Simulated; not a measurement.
## Electronic structure of C2H6O2Si2 (SMILES O[SiH2]O[SiH]1C=C1) in real space

```
atom    x (Å)    y (Å)    z (Å)
   O  -0.9496  -1.9352   2.3334
  Si   0.2287  -0.8941   1.8509
   O  -0.1142  -0.3472   0.3146
  Si   0.6525   0.6908  -0.7667
   C  -0.4551   1.7160  -1.7316
   C  -0.1792   0.6353  -2.3606
   H  -1.6544  -2.0249   1.6515
   H   1.5445  -1.6246   1.8576
   H   0.3191   0.2733   2.8228
   H   2.0563   0.6971  -0.8528
   H  -1.0211   2.6274  -1.8183
   H  -0.3506   0.1307  -3.2669
```

Theory: SCF hf, Gaussian basis.

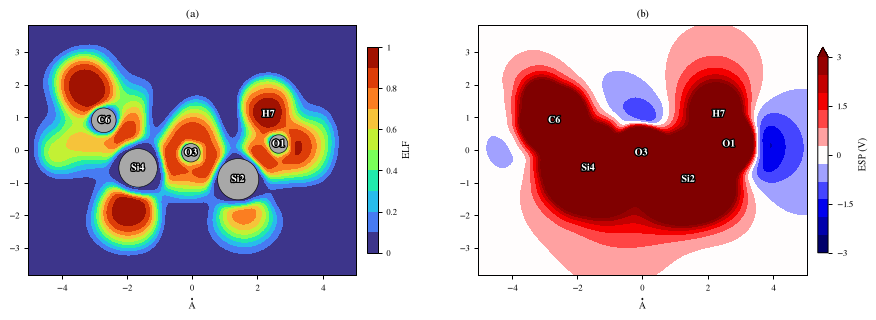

Figure 1. (a) electron localisation function; (b) electrostatic potential on the plane of atoms O3, Si4 and C6. Grey discs cover the atomic cores in the ELF map.

Question: Read the bonding off the picture.

Answer:
- The section cuts through O, Si, C and H sites.
- Si–O (1.64 Å): the ELF peaks at about 0.90 between the atoms; a shared but strongly polarised pair.
- C–Si (1.80 Å): the ELF peaks at about 0.80 between the atoms; a covalent bond.
- O–H (0.98 Å): the ELF climbs to about 1 towards the hydrogen, as it does in any bond to H; a covalent bond by its length.
- The ELF also peaks beside O1 and O3, away from the bonds: lone-pair regions.
- In this plane, outside the dense part of the molecule, the potential is most negative (−1.9 V) near O1.

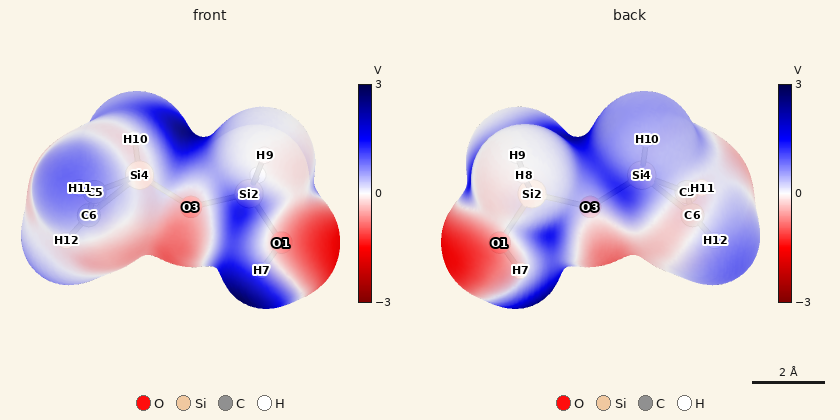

Figure 2. The electrostatic potential painted on the density surface at 0.002 e/bohr³, seen from the front and from behind; red is negative and blue positive.

Question: Describe the electrostatic potential map.

Answer: The most negative region (about −1.5 V) lies over O1, the most positive (about +2.7 V) over H7. O1 is a likely acceptor of a hydrogen bond.

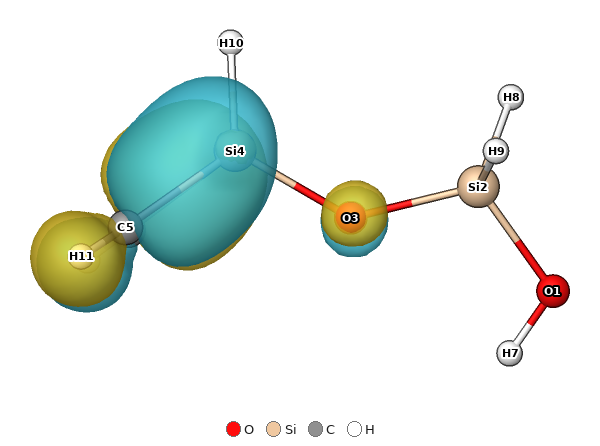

Figure 3. The HOMO at ±0.15 Å⁻³ᐟ² (yellow and cyan are the two phases), seen across its widest extent.

Question: Where does this orbital lie, and at what energy?

Answer: By Hirshfeld shares it lies mainly on Si4 (about 30 %), C6 (about 25 %), C5 (about 20 %) and H11 (about 5 %). Its energy is −9.52 eV.

Time and hardware: the run behind this (12 atoms in its input) needed 5.1 s of wall time on one thread of Arm Neoverse V1. The host was shared, and the program was a development build.
